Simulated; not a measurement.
## Molecular dynamics, with input and output: HfNH$_{4}$OF$_{3}$ (part 1 of 3)

The run: molecular dynamics of HfNH$_{4}$OF$_{3}$. Method and program: RKS PBE0-D4/def2-SVP.

It belongs to a series of runs on one base structure; here: dynamics from the highest image of the converged band. Figures and captions count atoms from 1; the log counts them from 0 in places.

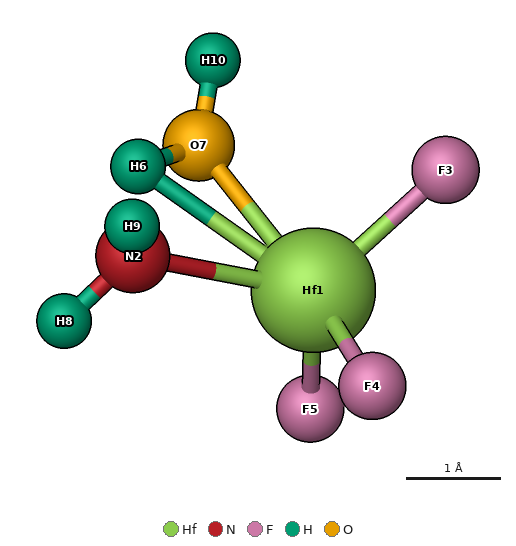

Fig. 1: The starting structure (ball-and-stick view, seen at a tilt; atoms are numbered from 1 in the order of the input). Sticks mark near contacts.

**The input**
```yaml
crystal:
  periodic: [false, false, false]
  atoms:
    - { symbol: Hf, position_ang: [-0.248816, 0.980991, -0.130212] }
    - { symbol: "N", position_ang: [-0.399579, -0.991508, 0.810061] }
    - { symbol: F, position_ang: [-0.513429, 1.260761, -2.011061] }
    - { symbol: F, position_ang: [-2.016748, 1.478724, 0.425445] }
    - { symbol: F, position_ang: [0.86949, 2.228745, 0.789701] }
    - { symbol: H, position_ang: [0.716217, -1.112592, -0.069994] }
    - { symbol: O, position_ang: [1.342022, -0.446013, -0.709868] }
    - { symbol: H, position_ang: [-0.192723, -1.089233, 1.805] }
    - { symbol: H, position_ang: [-1.241525, -1.542233, 0.639705] }
    - { symbol: H, position_ang: [1.68519, -0.76764, -1.548876] }
basis:
  gaussian: { orbitals: def2-SVP }
hamiltonian:
  xc: pbe0
  dispersion: d4
md:
  timestep: 0.5
  n_steps: 200
  ensemble: nve
  temperature: 300.0
  initial_velocities: maxwell_boltzmann
  seed: 3508
```

Run on 2 threads of AMD EPYC (Zen 5), 16 GiB of memory available, shared host.

Command:
```bash
dft run input.yaml --threads 2 --pin off --max-ram 3072MiB --backend cpu --events-out ev --progress --plain --runs-dir out
```

**Log**
```
Engine: dft, x86_64-unknown-linux-gnu
Functional definition: PBE0
  parameter a = 0.25
  parameter kappa = 0.804
  parameter beta = 0.06672455060314922
  exchange = (1 - a)*pbe_x(kappa = kappa, mu = beta*pi^2/3) + a*exact_x
  correlation = pbe_c(beta = beta)
1271 factors; integrals over basis functions are off by at most 4.2e-4 eV
mean field evaluation 1: about -13034.8359 eV, gradient 8.3e1 eV
mean field evaluation 2: about -13010.1662 eV, gradient 1.5e2 eV
mean field evaluation 4: about -13046.8143 eV, gradient 6.8e0 eV
mean field evaluation 8: about -13046.9504 eV, gradient 1.1e-1 eV
mean field evaluation 16: about -13046.9504 eV, gradient 2.8e-5 eV
mean field -13046.95040344 eV, -479.4665837857 hartree, gradient 2.8e-5 eV, S^2 0.000000; 0 other end points of the search recorded, 0 dependent functions left out
the calculation of the forces begins
reference -13046.95046315 eV, -479.4665859802 hartree; 29, 29 occupied and 93, 93 virtual orbitals, 1271 factors
md step     0: t =     0.00 fs  T =   300.0 K  F+E_penalty+E_count = -13047.09857476 eV  E_kin = 0.310224 eV  conserved = -13046.78835076 eV  (28 SCF iters)
these checks for a lower state are left out or cut short: starts, cluster_reference, orbital_swaps, neighbouring_geometries, increment
1271 factors; integrals over basis functions are off by at most 3.8e-4 eV
mean field -13046.94344937 eV, -479.4663282284 hartree, gradient 1.9e-5 eV, S^2 0.000000; 0 other end points of the search recorded, 0 dependent functions left out
the calculation of the forces begins
reference -13046.94350909 eV, -479.4663304231 hartree; 29, 29 occupied and 93, 93 virtual orbitals, 1271 factors
md step     1: t =     0.50 fs  T =   293.5 K  F+E_penalty+E_count = -13047.09177753 eV  E_kin = 0.303530 eV  conserved = -13046.78824754 eV  (31 SCF iters)
[... from here on the SCF iterations and repeated set-up lines of each step are left out, up to the last step ...]
md step     2: t =     1.00 fs  T =   276.3 K  F+E_penalty+E_count = -13047.07349685 eV  E_kin = 0.285731 eV  conserved = -13046.78776538 eV  (31 SCF iters)
md step     3: t =     1.50 fs  T =   255.7 K  F+E_penalty+E_count = -13047.05148928 eV  E_kin = 0.264376 eV  conserved = -13046.78711322 eV  (31 SCF iters)
md step     4: t =     2.00 fs  T =   241.0 K  F+E_penalty+E_count = -13047.03586637 eV  E_kin = 0.249187 eV  conserved = -13046.78667961 eV  (31 SCF iters)
md step     5: t =     2.50 fs  T =   238.4 K  F+E_penalty+E_count = -13047.03325239 eV  E_kin = 0.246497 eV  conserved = -13046.78675564 eV  (30 SCF iters)
md step     6: t =     3.00 fs  T =   246.8 K  F+E_penalty+E_count = -13047.04250959 eV  E_kin = 0.255231 eV  conserved = -13046.78727880 eV  (31 SCF iters)
md step     7: t =     3.50 fs  T =   258.9 K  F+E_penalty+E_count = -13047.05565185 eV  E_kin = 0.267762 eV  conserved = -13046.78788981 eV  (31 SCF iters)
md step     8: t =     4.00 fs  T =   265.9 K  F+E_penalty+E_count = -13047.06315543 eV  E_kin = 0.274921 eV  conserved = -13046.78823482 eV  (32 SCF iters)
md step     9: t =     4.50 fs  T =   262.2 K  F+E_penalty+E_count = -13047.05934679 eV  E_kin = 0.271158 eV  conserved = -13046.78818906 eV  (31 SCF iters)
md step    10: t =     5.00 fs  T =   248.2 K  F+E_penalty+E_count = -13047.04451242 eV  E_kin = 0.256664 eV  conserved = -13046.78784819 eV  (30 SCF iters)
md step    11: t =     5.50 fs  T =   228.5 K  F+E_penalty+E_count = -13047.02363586 eV  E_kin = 0.236236 eV  conserved = -13046.78740022 eV  (31 SCF iters)
md step    12: t =     6.00 fs  T =   209.4 K  F+E_penalty+E_count = -13047.00355998 eV  E_kin = 0.216543 eV  conserved = -13046.78701745 eV  (31 SCF iters)
md step    13: t =     6.50 fs  T =   196.7 K  F+E_penalty+E_count = -13046.99025005 eV  E_kin = 0.203440 eV  conserved = -13046.78681032 eV  (31 SCF iters)
md step    14: t =     7.00 fs  T =   193.5 K  F+E_penalty+E_count = -13046.98696809 eV  E_kin = 0.200146 eV  conserved = -13046.78682217 eV  (31 SCF iters)
md step    15: t =     7.50 fs  T =   199.7 K  F+E_penalty+E_count = -13046.99352208 eV  E_kin = 0.206484 eV  conserved = -13046.78703828 eV  (31 SCF iters)
md step    16: t =     8.00 fs  T =   211.9 K  F+E_penalty+E_count = -13047.00648872 eV  E_kin = 0.219094 eV  conserved = -13046.78739493 eV  (30 SCF iters)
md step    17: t =     8.50 fs  T =   224.8 K  F+E_penalty+E_count = -13047.02027018 eV  E_kin = 0.232485 eV  conserved = -13046.78778473 eV  (32 SCF iters)
md step    18: t =     9.00 fs  T =   232.9 K  F+E_penalty+E_count = -13047.02886957 eV  E_kin = 0.240805 eV  conserved = -13046.78806411 eV  (29 SCF iters)
md step    19: t =     9.50 fs  T =   232.2 K  F+E_penalty+E_count = -13047.02819749 eV  E_kin = 0.240114 eV  conserved = -13046.78808335 eV  (32 SCF iters)
md step    20: t =    10.00 fs  T =   223.0 K  F+E_penalty+E_count = -13047.01835854 eV  E_kin = 0.230596 eV  conserved = -13046.78776208 eV  (32 SCF iters)
md step    21: t =    10.50 fs  T =   210.3 K  F+E_penalty+E_count = -13047.00471403 eV  E_kin = 0.217518 eV  conserved = -13046.78719571 eV  (32 SCF iters)
md step    22: t =    11.00 fs  T =   202.6 K  F+E_penalty+E_count = -13046.99621539 eV  E_kin = 0.209529 eV  conserved = -13046.78668628 eV  (32 SCF iters)
md step    23: t =    11.50 fs  T =   207.1 K  F+E_penalty+E_count = -13047.00076015 eV  E_kin = 0.214182 eV  conserved = -13046.78657771 eV  (32 SCF iters)
md step    24: t =    12.00 fs  T =   225.5 K  F+E_penalty+E_count = -13047.02011136 eV  E_kin = 0.233135 eV  conserved = -13046.78697612 eV  (32 SCF iters)
md step    25: t =    12.50 fs  T =   252.1 K  F+E_penalty+E_count = -13047.04837952 eV  E_kin = 0.260731 eV  conserved = -13046.78764854 eV  (31 SCF iters)
md step    26: t =    13.00 fs  T =   277.8 K  F+E_penalty+E_count = -13047.07546959 eV  E_kin = 0.287243 eV  conserved = -13046.78822673 eV  (31 SCF iters)
md step    27: t =    13.50 fs  T =   294.1 K  F+E_penalty+E_count = -13047.09261332 eV  E_kin = 0.304133 eV  conserved = -13046.78848012 eV  (30 SCF iters)
md step    28: t =    14.00 fs  T =   297.5 K  F+E_penalty+E_count = -13047.09603737 eV  E_kin = 0.307644 eV  conserved = -13046.78839349 eV  (31 SCF iters)
md step    29: t =    14.50 fs  T =   289.5 K  F+E_penalty+E_count = -13047.08742206 eV  E_kin = 0.299352 eV  conserved = -13046.78806972 eV  (31 SCF iters)
md step    30: t =    15.00 fs  T =   275.4 K  F+E_penalty+E_count = -13047.07239998 eV  E_kin = 0.284782 eV  conserved = -13046.78761774 eV  (31 SCF iters)
md step    31: t =    15.50 fs  T =   262.6 K  F+E_penalty+E_count = -13047.05872789 eV  E_kin = 0.271601 eV  conserved = -13046.78712695 eV  (30 SCF iters)
md step    32: t =    16.00 fs  T =   259.1 K  F+E_penalty+E_count = -13047.05462416 eV  E_kin = 0.267911 eV  conserved = -13046.78671293 eV  (31 SCF iters)
md step    33: t =    16.50 fs  T =   271.0 K  F+E_penalty+E_count = -13047.06675640 eV  E_kin = 0.280208 eV  conserved = -13046.78654806 eV  (31 SCF iters, 3 dispersion substeps)
md step    34: t =    17.00 fs  T =   300.6 K  F+E_penalty+E_count = -13047.09759350 eV  E_kin = 0.310803 eV  conserved = -13046.78679005 eV  (30 SCF iters, 3 dispersion substeps)
md step    35: t =    17.50 fs  T =   344.0 K  F+E_penalty+E_count = -13047.14321059 eV  E_kin = 0.355774 eV  conserved = -13046.78743664 eV  (31 SCF iters, 3 dispersion substeps)
md step    36: t =    18.00 fs  T =   392.0 K  F+E_penalty+E_count = -13047.19356188 eV  E_kin = 0.405310 eV  conserved = -13046.78825199 eV  (32 SCF iters, 3 dispersion substeps)
md step    37: t =    18.50 fs  T =   432.6 K  F+E_penalty+E_count = -13047.23617799 eV  E_kin = 0.447315 eV  conserved = -13046.78886304 eV  (30 SCF iters, 3 dispersion substeps)
md step    38: t =    19.00 fs  T =   457.3 K  F+E_penalty+E_count = -13047.26183647 eV  E_kin = 0.472874 eV  conserved = -13046.78896260 eV  (30 SCF iters, 3 dispersion substeps)
md step    39: t =    19.50 fs  T =   464.8 K  F+E_penalty+E_count = -13047.26915549 eV  E_kin = 0.480657 eV  conserved = -13046.78849854 eV  (31 SCF iters, 3 dispersion substeps)
md step    40: t =    20.00 fs  T =   461.8 K  F+E_penalty+E_count = -13047.26528487 eV  E_kin = 0.477546 eV  conserved = -13046.78773932 eV  (31 SCF iters, 3 dispersion substeps)
md step    41: t =    20.50 fs  T =   459.0 K  F+E_penalty+E_count = -13047.26178560 eV  E_kin = 0.474652 eV  conserved = -13046.78713375 eV  (31 SCF iters, 3 dispersion substeps)
md step    42: t =    21.00 fs  T =   465.1 K  F+E_penalty+E_count = -13047.26792111 eV  E_kin = 0.480929 eV  conserved = -13046.78699219 eV  (31 SCF iters, 3 dispersion substeps)
md step    43: t =    21.50 fs  T =   482.3 K  F+E_penalty+E_count = -13047.28601746 eV  E_kin = 0.498756 eV  conserved = -13046.78726194 eV  (31 SCF iters, 3 dispersion substeps)
md step    44: t =    22.00 fs  T =   507.2 K  F+E_penalty+E_count = -13047.31211125 eV  E_kin = 0.524478 eV  conserved = -13046.78763310 eV  (30 SCF iters, 3 dispersion substeps)
md step    45: t =    22.50 fs  T =   534.4 K  F+E_penalty+E_count = -13047.34042866 eV  E_kin = 0.552588 eV  conserved = -13046.78784047 eV  (31 SCF iters, 3 dispersion substeps)
md step    46: t =    23.00 fs  T =   560.5 K  F+E_penalty+E_count = -13047.36741015 eV  E_kin = 0.579572 eV  conserved = -13046.78783864 eV  (30 SCF iters, 3 dispersion substeps)
md step    47: t =    23.50 fs  T =   584.9 K  F+E_penalty+E_count = -13047.39261329 eV  E_kin = 0.604858 eV  conserved = -13046.78775494 eV  (30 SCF iters, 3 dispersion substeps)
md step    48: t =    24.00 fs  T =   608.5 K  F+E_penalty+E_count = -13047.41700143 eV  E_kin = 0.629255 eV  conserved = -13046.78774639 eV  (30 SCF iters, 3 dispersion substeps)
md step    49: t =    24.50 fs  T =   631.3 K  F+E_penalty+E_count = -13047.44067262 eV  E_kin = 0.652787 eV  conserved = -13046.78788599 eV  (31 SCF iters, 3 dispersion substeps)
md step    50: t =    25.00 fs  T =   651.5 K  F+E_penalty+E_count = -13047.46178778 eV  E_kin = 0.673674 eV  conserved = -13046.78811334 eV  (30 SCF iters, 3 dispersion substeps)
md step    51: t =    25.50 fs  T =   666.5 K  F+E_penalty+E_count = -13047.47747371 eV  E_kin = 0.689217 eV  conserved = -13046.78825700 eV  (30 SCF iters, 3 dispersion substeps)
md step    52: t =    26.00 fs  T =   675.2 K  F+E_penalty+E_count = -13047.48631687 eV  E_kin = 0.698173 eV  conserved = -13046.78814418 eV  (31 SCF iters, 3 dispersion substeps)
md step    53: t =    26.50 fs  T =   679.8 K  F+E_penalty+E_count = -13047.49073576 eV  E_kin = 0.702958 eV  conserved = -13046.78777801 eV  (31 SCF iters, 3 dispersion substeps)
md step    54: t =    27.00 fs  T =   685.9 K  F+E_penalty+E_count = -13047.49667097 eV  E_kin = 0.709235 eV  conserved = -13046.78743630 eV  (31 SCF iters, 3 dispersion substeps)
md step    55: t =    27.50 fs  T =   698.1 K  F+E_penalty+E_count = -13047.50940839 eV  E_kin = 0.721927 eV  conserved = -13046.78748134 eV  (31 SCF iters, 3 dispersion substeps)
md step    56: t =    28.00 fs  T =   716.1 K  F+E_penalty+E_count = -13047.52846418 eV  E_kin = 0.740508 eV  conserved = -13046.78795592 eV  (30 SCF iters, 3 dispersion substeps)
md step    57: t =    28.50 fs  T =   733.7 K  F+E_penalty+E_count = -13047.54714219 eV  E_kin = 0.758692 eV  conserved = -13046.78845040 eV  (29 SCF iters, 3 dispersion substeps)
md step    58: t =    29.00 fs  T =   744.5 K  F+E_penalty+E_count = -13047.55837565 eV  E_kin = 0.769858 eV  conserved = -13046.78851767 eV  (31 SCF iters, 3 dispersion substeps)
md step    59: t =    29.50 fs  T =   747.4 K  F+E_penalty+E_count = -13047.56102941 eV  E_kin = 0.772865 eV  conserved = -13046.78816459 eV  (31 SCF iters, 3 dispersion substeps)
md step    60: t =    30.00 fs  T =   746.6 K  F+E_penalty+E_count = -13047.55986710 eV  E_kin = 0.772062 eV  conserved = -13046.78780538 eV  (31 SCF iters, 3 dispersion substeps)
md step    61: t =    30.50 fs  T =   746.6 K  F+E_penalty+E_count = -13047.55978688 eV  E_kin = 0.772025 eV  conserved = -13046.78776200 eV  (31 SCF iters, 3 dispersion substeps)
md step    62: t =    31.00 fs  T =   747.8 K  F+E_penalty+E_count = -13047.56121936 eV  E_kin = 0.773267 eV  conserved = -13046.78795261 eV  (31 SCF iters, 3 dispersion substeps)
md step    63: t =    31.50 fs  T =   747.6 K  F+E_penalty+E_count = -13047.56114394 eV  E_kin = 0.773065 eV  conserved = -13046.78807872 eV  (31 SCF iters, 3 dispersion substeps)
md step    64: t =    32.00 fs  T =   744.0 K  F+E_penalty+E_count = -13047.55733003 eV  E_kin = 0.769363 eV  conserved = -13046.78796744 eV  (30 SCF iters, 3 dispersion substeps)
md step    65: t =    32.50 fs  T =   738.1 K  F+E_penalty+E_count = -13047.55098452 eV  E_kin = 0.763303 eV  conserved = -13046.78768113 eV  (30 SCF iters, 3 dispersion substeps)
md step    66: t =    33.00 fs  T =   733.6 K  F+E_penalty+E_count = -13047.54600922 eV  E_kin = 0.758605 eV  conserved = -13046.78740435 eV  (31 SCF iters, 3 dispersion substeps)
md step    67: t =    33.50 fs  T =   734.0 K  F+E_penalty+E_count = -13047.54633520 eV  E_kin = 0.759036 eV  conserved = -13046.78729956 eV  (30 SCF iters, 3 dispersion substeps)
md step    68: t =    34.00 fs  T =   740.8 K  F+E_penalty+E_count = -13047.55347225 eV  E_kin = 0.766041 eV  conserved = -13046.78743128 eV  (30 SCF iters, 3 dispersion substeps)
md step    69: t =    34.50 fs  T =   752.1 K  F+E_penalty+E_count = -13047.56551437 eV  E_kin = 0.777766 eV  conserved = -13046.78774880 eV  (31 SCF iters, 3 dispersion substeps)
md step    70: t =    35.00 fs  T =   763.8 K  F+E_penalty+E_count = -13047.57792861 eV  E_kin = 0.789827 eV  conserved = -13046.78810137 eV  (31 SCF iters, 3 dispersion substeps)
md step    71: t =    35.50 fs  T =   771.3 K  F+E_penalty+E_count = -13047.58586045 eV  E_kin = 0.797565 eV  conserved = -13046.78829541 eV  (30 SCF iters, 3 dispersion substeps)
md step    72: t =    36.00 fs  T =   772.4 K  F+E_penalty+E_count = -13047.58698304 eV  E_kin = 0.798764 eV  conserved = -13046.78821888 eV  (31 SCF iters, 3 dispersion substeps)
md step    73: t =    36.50 fs  T =   768.8 K  F+E_penalty+E_count = -13047.58300499 eV  E_kin = 0.795032 eV  conserved = -13046.78797291 eV  (31 SCF iters, 3 dispersion substeps)
md step    74: t =    37.00 fs  T =   764.2 K  F+E_penalty+E_count = -13047.57806017 eV  E_kin = 0.790234 eV  conserved = -13046.78782622 eV  (31 SCF iters, 3 dispersion substeps)
md step    75: t =    37.50 fs  T =   761.0 K  F+E_penalty+E_count = -13047.57485427 eV  E_kin = 0.786936 eV  conserved = -13046.78791856 eV  (31 SCF iters, 3 dispersion substeps)
md step    76: t =    38.00 fs  T =   758.8 K  F+E_penalty+E_count = -13047.57272957 eV  E_kin = 0.784673 eV  conserved = -13046.78805651 eV  (30 SCF iters, 3 dispersion substeps)
md step    77: t =    38.50 fs  T =   756.5 K  F+E_penalty+E_count = -13047.57023968 eV  E_kin = 0.782256 eV  conserved = -13046.78798412 eV  (30 SCF iters, 3 dispersion substeps)
md step    78: t =    39.00 fs  T =   755.0 K  F+E_penalty+E_count = -13047.56848491 eV  E_kin = 0.780692 eV  conserved = -13046.78779260 eV  (31 SCF iters, 3 dispersion substeps)
md step    79: t =    39.50 fs  T =   756.2 K  F+E_penalty+E_count = -13047.56981242 eV  E_kin = 0.782002 eV  conserved = -13046.78781084 eV  (31 SCF iters, 3 dispersion substeps)
md step    80: t =    40.00 fs  T =   759.4 K  F+E_penalty+E_count = -13047.57340550 eV  E_kin = 0.785285 eV  conserved = -13046.78812076 eV  (31 SCF iters, 3 dispersion substeps)
md step    81: t =    40.50 fs  T =   759.9 K  F+E_penalty+E_count = -13047.57424034 eV  E_kin = 0.785805 eV  conserved = -13046.78843517 eV  (31 SCF iters, 3 dispersion substeps)
md step    82: t =    41.00 fs  T =   753.0 K  F+E_penalty+E_count = -13047.56716189 eV  E_kin = 0.778711 eV  conserved = -13046.78845104 eV  (31 SCF iters, 3 dispersion substeps)
md step    83: t =    41.50 fs  T =   738.1 K  F+E_penalty+E_count = -13047.55134930 eV  E_kin = 0.763214 eV  conserved = -13046.78813500 eV  (31 SCF iters, 3 dispersion substeps)
md step    84: t =    42.00 fs  T =   718.8 K  F+E_penalty+E_count = -13047.53101360 eV  E_kin = 0.743336 eV  conserved = -13046.78767767 eV  (31 SCF iters, 3 dispersion substeps)
md step    85: t =    42.50 fs  T =   701.5 K  F+E_penalty+E_count = -13047.51270781 eV  E_kin = 0.725401 eV  conserved = -13046.78730731 eV  (31 SCF iters, 3 dispersion substeps)
md step    86: t =    43.00 fs  T =   691.2 K  F+E_penalty+E_count = -13047.50187880 eV  E_kin = 0.714709 eV  conserved = -13046.78716972 eV  (30 SCF iters, 3 dispersion substeps)
md step    87: t =    43.50 fs  T =   689.8 K  F+E_penalty+E_count = -13047.50055821 eV  E_kin = 0.713257 eV  conserved = -13046.78730130 eV  (31 SCF iters, 3 dispersion substeps)
md step    88: t =    44.00 fs  T =   695.4 K  F+E_penalty+E_count = -13047.50675033 eV  E_kin = 0.719112 eV  conserved = -13046.78763831 eV  (31 SCF iters, 3 dispersion substeps)
```

The PBE0-D4/def2-SVP dynamics run behind this (10 atoms in its input) took 5.8 min of wall time on 2 threads of AMD EPYC 9R45 (Zen 5). The machine was shared, and the program was a development build.
